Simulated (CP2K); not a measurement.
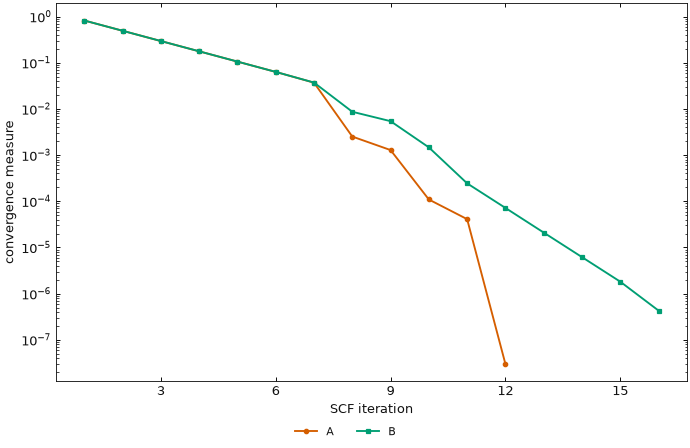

Two SCF runs that differ in one setting.
The run: CH$_{4}$ (SMILES C), by CP2K, RHF PM6.

A: usual settings
B: level_shift set to 0.3

How did each SCF end?

Answer. Run A converged in 12 iterations. Run B converged in 16 iterations. A level shift pushes the empty orbitals up, which shortens each step: safer, but slower. Both end at the same energy within 1 meV.

Run times: two timed runs behind this (inputs of 5 atoms) took 0.4 s of wall time each, on one thread of Arm Neoverse N1. The hosts were shared with other jobs, which can slow a run.
